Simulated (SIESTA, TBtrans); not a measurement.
# two W(100) faces with their outer planes 2.6 Å apart: electron transport, first of a series, part 2 of 4

Aim: the trend of the conductance over a series that starts from two W(100) faces with their outer planes 2.6 Å apart. The current runs along the third cell vector; the first and last atoms are layers of the leads.

SIESTA 5.4.2 and TBtrans 5.4.2; PBE, numerical atomic orbitals (SZP), PseudoDojo norm-conserving files converted to PSML; Green functions with half-infinite leads (the session's first sound run).

So far. Step 2 (Bulk run of the lead): SIESTA lists orbital radii in bohr. The longest on the lead's atoms, 6.68 bohr, is 3.54 Å, so two such orbitals overlap up to 7.07 Å; the nearest atoms of layers two apart are 8.26 Å apart. The projectors of the pseudopotentials let the Hamiltonian reach a little farther than the overlap. Step 3 (The junction at zero bias, case gap 2.6 Å): This run is periodic; the leads' self-energies come in only at the next step.

### 4. Transmission at zero bias, case gap 2.6 Å

This step: PBE, numerical atomic orbitals (SZP), PseudoDojo norm-conserving files converted to PSML; Hamiltonian of the periodic cell between leads' self-energies (TBtrans 5.4.2).

T(E) comes from the Green function of the saved Hamiltonian with both leads attached, energy by energy.

TBT.fdf

```
TS.Voltage 0 eV
TBT.HS DEV.TSHS
%block TBT.k
  16 0 0 0.0
  0 16 0 0.0
  0 0 1 0.0
%endblock TBT.k
%block TBT.Contour.line
  from -1.02 eV to 1.02 eV
  delta 0.04 eV
  method mid-rule
%endblock TBT.Contour.line
TBT.T.Bulk true
TBT.DOS.Gf true
TBT.T.Eig 0
TBT.Elecs.Eta 0.0001 eV
%include DEV.fdf
```

The run is started by

```bash
OMP_NUM_THREADS=1 mpirun -n 2 tbtrans TBT.fdf > s0.tbt0.out
```

Output:

```text
[set-up: chosen lines alone; mixer, timer, moment and ruler lines and repeats of a warning are left out throughout]
                           *  WELCOME TO TBtrans  *
reinit: Reading from file TBT.fdf
reinit: System Label: DEV
tbt: Number of transport k-points = 130
tbt: Electronic temperature (reference)             =  300.0000 K
tbt: No applied bias
tbt:           >> Electrodes <<
tbt: >> Left
tbt:   Chemical shift                               =    0.000000 eV
tbt:   Electronic temperature                       =  300.000000 K
tbt:   Electrode self-energy imaginary Eta          =  0.1000E-03 eV
tbt: >> Right
tbt:   Chemical shift                               =    0.000000 eV
tbt:   Electronic temperature                       =  300.000000 K
tbt:   Electrode self-energy imaginary Eta          =  0.1000E-03 eV
ts:              >> TBtrans contour <<
 Left principal cell is perfect!
 Right principal cell is perfect!
Region (4): [A]-device
  [ 5 -- 8 ]
  [ 1 -- 4 ]
  [ 5 -- 8 ]
  [ 9 -- 12 ]
  [ 5 -- 8 ]
Region (2): [TRI] device region
tbt: [memory] sum of electrode and sparse: 4.186 MB
tbt: Estimated file size of DEV.TBT.nc: 4.029 MB
[...]
Currents (ensure entire Fermi function window):
Left -> Right, V [V] / I [A]:  0.00000     V /  0.00000     A
Left -> Right, V [V] / P [W]:  0.00000     V /  0.00000     W
```

The job ended after 53 s (2 MPI ranks of Arm Neoverse V1, shared host; peak memory 0.18 GiB).

Numbers from this step:

```
transmission at the Fermi level : 0.3701
open channels of the lead       : 1.273
conductance                     : 0.3601 G₀
conductance per area            : 2.76e14 S/m²
```

One spin. The transmission by energy, zero at the Fermi level:

| energy (eV) | transmission |
| --- | --- |
| -1.000 | 0.511 |
| -0.840 | 0.433 |
| -0.800 | 0.454 |
| -0.680 | 0.408 |
| -0.520 | 0.513 |
| -0.400 | 0.432 |
| -0.240 | 0.425 |
| -0.080 | 0.353 |
| -0.040 | 0.375 |
| 0.000 | 0.370 |
| 0.080 | 0.334 |
| 0.160 | 0.373 |
| 0.240 | 0.352 |
| 0.400 | 0.370 |
| 0.520 | 0.404 |
| 0.680 | 0.424 |
| 0.840 | 0.439 |
| 1.000 | 0.466 |

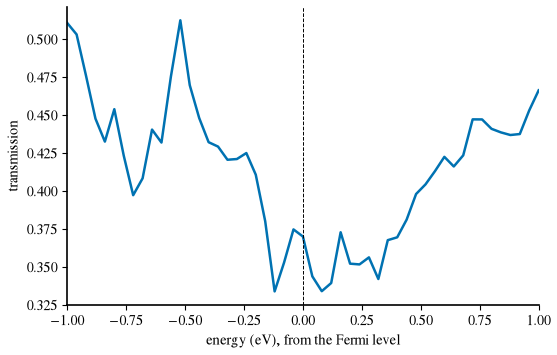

Transmission against energy.

At the mean Fermi level; k in fractions of b1, b2. Transmission by k, the first 40 of 130 rows:

```csv
k1,k2,weight,t
-0.4375,0,0.007812,1.194
-0.375,0,0.007812,0.4951
-0.3125,0,0.007812,0.1969
-0.25,0,0.007812,0.2353
-0.1875,0,0.007812,0.2876
-0.125,0,0.007812,1.265
-0.0625,0,0.007812,1.386
0,0,0.003906,1.054
0.5,0,0.003906,1.391
-0.4375,0.0625,0.007812,1.721
-0.375,0.0625,0.007812,0.2742
-0.3125,0.0625,0.007812,0.2236
-0.25,0.0625,0.007812,0.3112
-0.1875,0.0625,0.007812,0.4401
-0.125,0.0625,0.007812,1.284
-0.0625,0.0625,0.007812,1.551
0,0.0625,0.007812,1.386
0.0625,0.0625,0.007812,1.551
0.125,0.0625,0.007812,1.284
0.1875,0.0625,0.007812,0.4401
0.25,0.0625,0.007812,0.3112
0.3125,0.0625,0.007812,0.2236
0.375,0.0625,0.007812,0.2742
0.4375,0.0625,0.007812,1.721
0.5,0.0625,0.007812,1.266
-0.4375,0.125,0.007812,0.9451
-0.375,0.125,0.007812,2.49e-6
-0.3125,0.125,0.007812,0.01603
-0.25,0.125,0.007812,0.008598
-0.1875,0.125,0.007812,0.9712
-0.125,0.125,0.007812,0.9578
-0.0625,0.125,0.007812,1.284
0,0.125,0.007812,1.265
0.0625,0.125,0.007812,1.284
0.125,0.125,0.007812,0.9578
0.1875,0.125,0.007812,0.9712
0.25,0.125,0.007812,0.008598
0.3125,0.125,0.007812,0.01603
0.375,0.125,0.007812,2.49e-6
0.4375,0.125,0.007812,0.9451
```

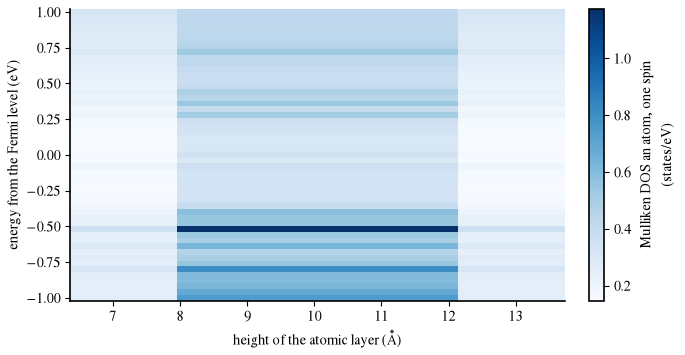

Mulliken DOS an atom, one spin over height of the atomic layer and energy from the Fermi level.

One spin. Open channels of the lead against energy, zero at the Fermi level:

| energy (eV) | open channels of the lead |
| --- | --- |
| -1.000 | 1.34 |
| -0.920 | 1.29 |
| -0.800 | 1.19 |
| -0.720 | 1.15 |
| -0.600 | 1.12 |
| -0.520 | 1.12 |
| -0.400 | 1.13 |
| -0.320 | 1.10 |
| -0.200 | 1.13 |
| -0.120 | 1.16 |
| 0.000 | 1.27 |
| 0.120 | 1.24 |
| 0.200 | 1.32 |
| 0.320 | 1.55 |
| 0.400 | 1.63 |
| 0.480 | 1.79 |
| 0.600 | 2.01 |
| 0.720 | 2.17 |
| 0.800 | 2.14 |
| 0.880 | 2.17 |
| 1.000 | 2.28 |

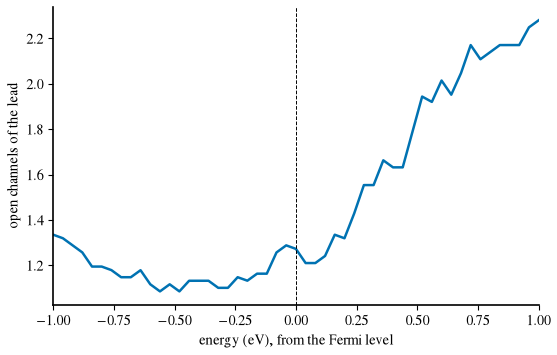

Open channels of the lead against energy.

One spin; device region. Density of states, device against energy, zero at the Fermi level; read off at these points:

```
energy (eV)  density of states, device (states/eV)
     -1.000                                   2.01
     -0.880                                   1.70
     -0.800                                   2.25
     -0.760                                   1.60
     -0.640                                   1.85
     -0.520                                   3.08
     -0.400                                   1.57
     -0.280                                  0.972
     -0.160                                   1.01
     -0.040                                  0.896
      0.000                                   1.02
      0.040                                  0.931
      0.160                                   1.00
      0.280                                   1.44
      0.360                                   1.52
      0.400                                   1.32
      0.520                                   1.19
      0.640                                   1.36
      0.720                                   1.65
      0.760                                   1.46
      0.880                                   1.43
      1.000                                   1.51
```

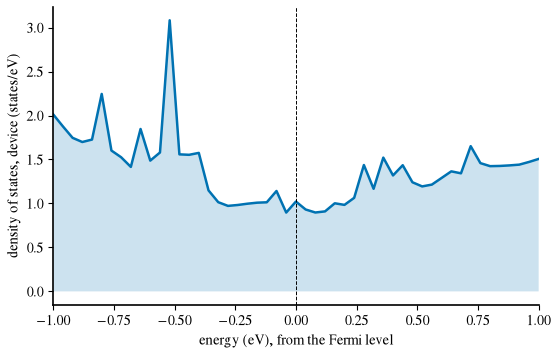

Density of states, device against energy.

The conductance is 0.360 G0. By hand: With G0 = 2e²/h = 77.48 µS, G = 0.360 × 77.48 µS = 27.9 µS, a resistance of 35.8 kΩ a cell. Per area that is a resistance of 0.00362 Ω µm², or 2.58 fΩ m² once the contact resistance of the lead's 1.254 channels (thermal mean) is taken off.

### 5. The junction at zero bias, case gap 3.1 Å

This step: PBE, numerical atomic orbitals (SZP), PseudoDojo norm-conserving files converted to PSML; periodic run of the junction (SIESTA 5.4.2).

Changed here: gap 3.1 Å.

DEV.fdf

```
SystemLabel DEV
NumberOfAtoms 12
NumberOfSpecies 1
%block ChemicalSpeciesLabel
  1 74 W
%endblock ChemicalSpeciesLabel
LatticeConstant 1.0 Ang
%block LatticeVectors
  3.180000 0.000000 0.000000
  0.000000 3.180000 0.000000
  0.000000 0.000000 20.590000
%endblock LatticeVectors
AtomicCoordinatesFormat Ang
%block AtomicCoordinatesAndAtomicSpecies
  0.000000 0.000000 0.795000 1
  1.590000 1.590000 2.385000 1
  0.000000 0.000000 3.975000 1
  1.590000 1.590000 5.565000 1
  0.000000 0.000000 7.155000 1
  1.590000 1.590000 8.745000 1
  0.000000 0.000000 11.845000 1
  1.590000 1.590000 13.435000 1
  0.000000 0.000000 15.025000 1
  1.590000 1.590000 16.615000 1
  0.000000 0.000000 18.205000 1
  1.590000 1.590000 19.795000 1
%endblock AtomicCoordinatesAndAtomicSpecies
XC.Functional GGA
XC.Authors PBE
PAO.BasisSize SZP
PAO.EnergyShift 0.01 Ry
PAO.SplitNorm 0.15
Mesh.Cutoff 300 Ry
ElectronicTemperature 300 K
Spin non-polarized
MaxSCFIterations 200
SCF.MustConverge true
SCF.DM.Tolerance 0.0001
SCF.H.Tolerance 0.001 eV
SCF.Mixer.Method Pulay
SCF.Mixer.Weight 0.05
SCF.Mixer.History 10
WriteMullikenPop 1
%block kgrid.MonkhorstPack
  8 0 0 0.0
  0 8 0 0.0
  0 0 3 0.0
%endblock kgrid.MonkhorstPack
%block TS.Elecs
  Left
  Right
%endblock TS.Elecs
%block TS.Elec.Left
  HS ELEC.TSHS
  chemical-potential Left
  semi-inf-direction -A3
  electrode-position 1
  bulk true
  Eta 0.0001 eV
  Out-of-core true
  tbt.Out-of-core false
%endblock TS.Elec.Left
%block TS.Elec.Right
  HS ELEC.TSHS
  chemical-potential Right
  semi-inf-direction +A3
  electrode-position end -1
  bulk true
  Eta 0.0001 eV
  Out-of-core true
  tbt.Out-of-core false
%endblock TS.Elec.Right
%block TS.ChemPots
  Left
  Right
%endblock TS.ChemPots
%block TS.ChemPot.Left
  mu V/2
  contour.eq
    begin
      C-Left
      T-Left
    end
%endblock TS.ChemPot.Left
%block TS.Contour.C-Left
  part circle
  from -100.0 eV + V/2 to -10 kT + V/2
  points 40
  method g-legendre
%endblock TS.Contour.C-Left
%block TS.Contour.T-Left
  part tail
  from prev to inf
  points 10
  method g-fermi
%endblock TS.Contour.T-Left
%block TS.ChemPot.Right
  mu -V/2
  contour.eq
    begin
      C-Right
      T-Right
    end
%endblock TS.ChemPot.Right
%block TS.Contour.C-Right
  part circle
  from -100.0 eV - V/2 to -10 kT - V/2
  points 40
  method g-legendre
%endblock TS.Contour.C-Right
%block TS.Contour.T-Right
  part tail
  from prev to inf
  points 10
  method g-fermi
%endblock TS.Contour.T-Right
TS.Elecs.Neglect.Principal true
TS.Contours.Eq.Pole 2.5 eV
%block TS.Contours.nEq
  neq
%endblock TS.Contours.nEq
%block TS.Contour.nEq.neq
  part line
  from -|V|/2 - 5 kT to |V|/2 + 5 kT
  delta 0.02 eV
  method mid-rule
%endblock TS.Contour.nEq.neq
Diag.ParallelOverK true
SaveElectrostaticPotential true
DM.UseSaveDM true
SolutionMethod diagon
TS.HS.Save true
```

The run is started by

```bash
OMP_NUM_THREADS=1 mpirun -n 2 siesta DEV.fdf > s1.scf0.out
```

Output:

```text
[...]
initatomlists: Number of atoms, orbitals, and projectors:     12   156   384
siesta: k-grid: Number of k-points = 110
Attempting to read DM from file... Failed...
InitMesh: MESH = 36 x 36 x 216 = 279936
[...]
iscf     Eharris(eV)        E_KS(eV)     FreeEng(eV)     dDmax    Ef(eV) dHmax(eV)
[...]
scf:   16   -24752.810383   -24752.810382   -24752.821610  0.000077 -3.042608  0.003022
   scf:   17   -24752.810384   -24752.810383   -24752.821616  0.000083 -3.043280  0.001776
   scf:   18   -24752.810374   -24752.810379   -24752.821619  0.000097 -3.043684  0.001966
   scf:   19   -24752.810376   -24752.810378   -24752.821620  0.000025 -3.043724  0.000868
[...]
SCF Convergence by DM+H criterion
max |DM_out - DM_in|         :     0.0000251931
max |H_out - H_in|      (eV) :     0.0008679798
SCF cycle converged after 19 iterations
siesta:         Total =  -24752.810378
siesta:         Fermi =      -3.043724
Job completed
```

Elapsed: 48 s, on 2 MPI ranks; peak memory 0.49 GiB.

The potential energy less E_F, planar mean oscillates, so the rows of the table below give means over windows of 1.62 Å about each position, cut where the curve ends. Its maxima inside the range that stand out by 2 % of the span (Å: eV): 1.6: -9.29, 3.1: -9.23, 4.8: -9.15, 6.4: -9.20, 7.9: -8.88, 10.3: 3.08, 12.7: -8.88, 14.2: -9.20, 15.8: -9.15, 17.4: -9.23, 19.0: -9.29. Its minima: 0.8: -31.8, 2.4: -31.9, 4.0: -31.7, 5.5: -31.7, 7.1: -31.8, 8.8: -31.0, 11.8: -31.0, 13.4: -31.8, 15.1: -31.7, 16.6: -31.7, 18.2: -31.9, 19.8: -31.8.

Electrostatic, planar mean. The potential energy less E_F, planar mean by z; means over each step:

| z (Å) | potential energy less E_F, planar mean (eV) |
| --- | --- |
| 0.81 | -19.2 |
| 2.43 | -19.2 |
| 4.05 | -19.2 |
| 5.67 | -19.2 |
| 7.29 | -19.0 |
| 8.91 | -16.8 |
| 10.53 | 0.246 |
| 12.15 | -18.5 |
| 13.77 | -19.2 |
| 15.39 | -19.3 |
| 17.01 | -19.3 |
| 18.63 | -19.4 |
| 20.25 | -23.0 |

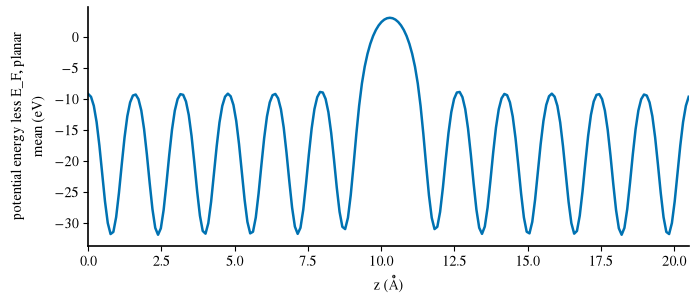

Potential energy less E_F, planar mean, plotted against z.

Counted from each run's Fermi level, the end layer's on-site energies lie 0.085 eV from those of the bulk electrode, a step that scatters a little. The largest force on an atom between the electrode layers is 1.1 eV/Å, so this geometry lies well off its minimum at this level.

### 6. T(E) at 0 V, case gap 3.1 Å

This step: PBE, numerical atomic orbitals (SZP), PseudoDojo norm-conserving files converted to PSML; Hamiltonian of the periodic cell between leads' self-energies (TBtrans 5.4.2).

TBT.fdf is that of step 4.

The run is started by

```bash
OMP_NUM_THREADS=1 mpirun -n 2 tbtrans TBT.fdf > s1.tbt0.out
```

Output:

```text
[set-up: chosen lines alone; mixer, timer, moment and ruler lines and repeats of a warning are left out throughout]
                           *  WELCOME TO TBtrans  *
reinit: Reading from file TBT.fdf
reinit: System Label: DEV
tbt: Number of transport k-points = 130
tbt: Electronic temperature (reference)             =  300.0000 K
tbt: No applied bias
tbt:           >> Electrodes <<
tbt: >> Left
tbt:   Chemical shift                               =    0.000000 eV
tbt:   Electronic temperature                       =  300.000000 K
[...]
tbt:   Chemical shift                               =    0.000000 eV
tbt:   Electronic temperature                       =  300.000000 K
tbt:   Electrode self-energy imaginary Eta          =  0.1000E-03 eV
ts:              >> TBtrans contour <<
 Left principal cell is perfect!
 Right principal cell is perfect!
Region (4): [A]-device
  [ 5 -- 8 ]
  [ 1 -- 4 ]
  [ 5 -- 7 ]
  [ 9 -- 12 ]
  [ 6 -- 8 ]
Region (3): [TRI] device region
tbt: [memory] sum of electrode and sparse: 4.141 MB
tbt: Estimated file size of DEV.TBT.nc: 4.029 MB
[...]
Currents (ensure entire Fermi function window):
Left -> Right, V [V] / I [A]:  0.00000     V /  0.00000     A
Left -> Right, V [V] / P [W]:  0.00000     V /  0.00000     W
```

The job ended after 52 s (2 MPI ranks; peak memory 0.19 GiB).

One spin. Transmission against energy, zero at the Fermi level:

```csv
energy (eV),transmission
-1.000,0.315
-0.840,0.315
-0.800,0.307
-0.600,0.342
-0.560,0.364
-0.440,0.305
-0.400,0.281
-0.200,0.213
0.000,0.171
0.200,0.233
0.320,0.263
0.400,0.226
0.600,0.276
0.800,0.355
1.000,0.344
```

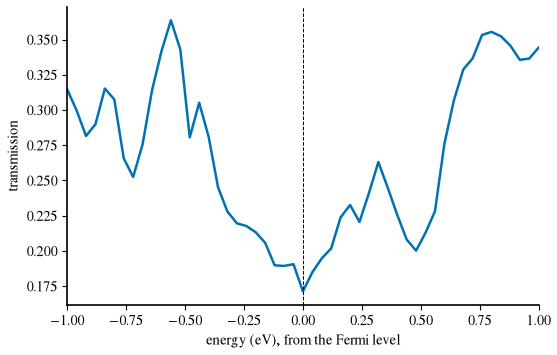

Transmission against energy.

The conductance is 0.183 G0, 0.51 times that of the case gap 2.6 Å. Per area that is a resistance of 0.00713 Ω µm², or 6.09 fΩ m² once the contact resistance of the lead's 1.254 channels (thermal mean) is taken off.

### 7. The junction at zero bias, case gap 3.6 Å

This step: PBE, numerical atomic orbitals (SZP), PseudoDojo norm-conserving files converted to PSML; periodic run of the junction (SIESTA 5.4.2).

Changed here: gap 3.6 Å.

DEV.fdf, as its differences from that of step 5:

```diff
@@ -10,3 +10,3 @@
   0.000000 3.180000 0.000000
-  0.000000 0.000000 20.590000
+  0.000000 0.000000 21.090000
 %endblock LatticeVectors
@@ -20,8 +20,8 @@
   1.590000 1.590000 8.745000 1
-  0.000000 0.000000 11.845000 1
-  1.590000 1.590000 13.435000 1
-  0.000000 0.000000 15.025000 1
-  1.590000 1.590000 16.615000 1
-  0.000000 0.000000 18.205000 1
-  1.590000 1.590000 19.795000 1
+  0.000000 0.000000 12.345000 1
+  1.590000 1.590000 13.935000 1
+  0.000000 0.000000 15.525000 1
+  1.590000 1.590000 17.115000 1
+  0.000000 0.000000 18.705000 1
+  1.590000 1.590000 20.295000 1
 %endblock AtomicCoordinatesAndAtomicSpecies
```

The run is started by

```bash
OMP_NUM_THREADS=1 mpirun -n 2 siesta DEV.fdf > s2.scf0.out
```

Output:

```text
[...]
initatomlists: Number of atoms, orbitals, and projectors:     12   156   384
siesta: k-grid: Number of k-points = 110
Attempting to read DM from file... Failed...
InitMesh: MESH = 36 x 36 x 240 = 311040
[...]
iscf     Eharris(eV)        E_KS(eV)     FreeEng(eV)     dDmax    Ef(eV) dHmax(eV)
[...]
scf:   17   -24751.985964   -24751.985958   -24751.995747  0.000152 -3.024289  0.014897
   scf:   18   -24751.985972   -24751.985968   -24751.995754  0.000083 -3.024324  0.002303
   scf:   19   -24751.986002   -24751.985986   -24751.995757  0.000132 -3.024578  0.002393
   scf:   20   -24751.985987   -24751.985986   -24751.995757  0.000008 -3.024591  0.000848
[...]
SCF Convergence by DM+H criterion
max |DM_out - DM_in|         :     0.0000080274
max |H_out - H_in|      (eV) :     0.0008480347
SCF cycle converged after 20 iterations
siesta:         Total =  -24751.985986
siesta:         Fermi =      -3.024591
Job completed
```

It took 52 s on 2 MPI ranks; peak memory 0.51 GiB.

The potential energy less E_F, planar mean oscillates, so the rows of the table below give means over windows of 1.58 Å about each position, cut where the curve ends. Its maxima inside the range that stand out by 2 % of the span (Å: eV): 1.6: -9.26, 3.2: -9.19, 4.7: -9.18, 6.3: -9.25, 7.9: -8.86, 10.5: 3.61, 13.2: -8.86, 14.8: -9.25, 16.3: -9.18, 17.9: -9.19, 19.5: -9.26. Its minima: 0.8: -31.9, 2.4: -31.9, 4.0: -31.8, 5.5: -31.7, 7.1: -31.6, 8.7: -30.9, 12.4: -30.9, 14.0: -31.6, 15.6: -31.7, 17.1: -31.8, 18.7: -31.9, 20.3: -31.9.

Electrostatic, planar mean. The potential energy less E_F, planar mean by z; means over each step:

```
z (Å)  potential energy less E_F, planar mean (eV)
 0.79                                        -19.5
 2.37                                        -19.5
 3.95                                        -19.4
 5.53                                        -19.4
 7.11                                        -19.3
 8.69                                        -18.1
10.27                                         1.98
11.85                                        -13.7
13.43                                        -19.1
15.01                                        -19.3
16.59                                        -19.3
18.17                                        -19.3
19.75                                        -19.4
```

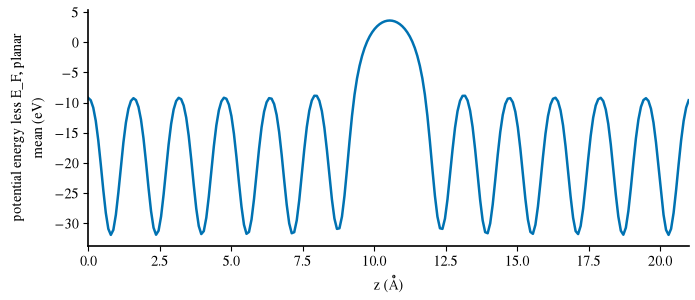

Potential energy less E_F, planar mean against z.

Counted from each run's Fermi level, the end layer's on-site energies lie 0.079 eV from those of the bulk electrode, a step that scatters a little. The largest force on an atom between the electrode layers is 1.3 eV/Å, so this geometry lies well off its minimum at this level.

### 8. T(E) at 0 V, case gap 3.6 Å

This step: PBE, numerical atomic orbitals (SZP), PseudoDojo norm-conserving files converted to PSML; Hamiltonian of the periodic cell between leads' self-energies (TBtrans 5.4.2).

TBT.fdf is that of step 6.

The run is started by

```bash
OMP_NUM_THREADS=1 mpirun -n 2 tbtrans TBT.fdf > s2.tbt0.out
```

Output:

```text
[set-up: chosen lines alone; mixer, timer, moment and ruler lines and repeats of a warning are left out throughout]
                           *  WELCOME TO TBtrans  *
reinit: Reading from file TBT.fdf
reinit: System Label: DEV
tbt: Number of transport k-points = 130
tbt: Electronic temperature (reference)             =  300.0000 K
tbt: No applied bias
tbt:           >> Electrodes <<
tbt: >> Left
tbt:   Chemical shift                               =    0.000000 eV
tbt:   Electronic temperature                       =  300.000000 K
[...]
tbt:   Chemical shift                               =    0.000000 eV
tbt:   Electronic temperature                       =  300.000000 K
tbt:   Electrode self-energy imaginary Eta          =  0.1000E-03 eV
ts:              >> TBtrans contour <<
 Left principal cell is perfect!
 Right principal cell is perfect!
Region (4): [A]-device
  [ 5 -- 8 ]
  [ 1 -- 4 ]
  [ 5 -- 7 ]
  [ 9 -- 12 ]
  [ 6 -- 8 ]
Region (3): [TRI] device region
tbt: [memory] sum of electrode and sparse: 4.059 MB
tbt: Estimated file size of DEV.TBT.nc: 4.029 MB
[...]
Currents (ensure entire Fermi function window):
Left -> Right, V [V] / I [A]:  0.00000     V /  0.00000     A
Left -> Right, V [V] / P [W]:  0.00000     V /  0.00000     W
```

Wall time 52 s (2 MPI ranks); peak memory 0.2 GiB.

One spin. The transmission by energy, zero at the Fermi level:

```
energy (eV)  transmission
     -1.000         0.258
     -0.920         0.240
     -0.800         0.203
     -0.720         0.174
     -0.600         0.173
     -0.520         0.246
     -0.400         0.211
     -0.320         0.159
     -0.200         0.144
     -0.120         0.141
      0.000         0.147
      0.120         0.188
      0.160         0.221
      0.200         0.185
      0.320         0.160
      0.400         0.163
      0.480         0.186
      0.600         0.274
      0.640         0.284
      0.720         0.255
      0.800         0.259
      0.880         0.264
      0.960         0.272
      1.000         0.262
```

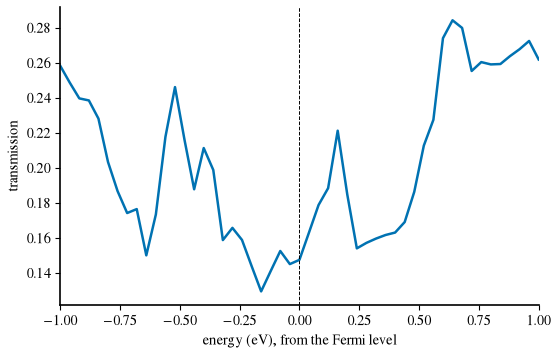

Transmission, plotted against energy.

The conductance is 0.154 G0, 0.43 times that of the case gap 2.6 Å. Per area that is a resistance of 0.00848 Ω µm², or 7.44 fΩ m² once the contact resistance of the lead's 1.254 channels (thermal mean) is taken off.

[end of part 2 of 4]

[Logs are printed without paths, hosts, clocks, repeated set-up lines and the standing remarks that a program may print on its own settings, such as how far it seeks lower states.]

[Hosts, paths, dates, database ids (printed as entryN), source tags and the programs' standing remarks are cut or masked in the printed files.]

[The hand estimate by Mott's formula is printed only where it lies within 25 % of the full integral.]
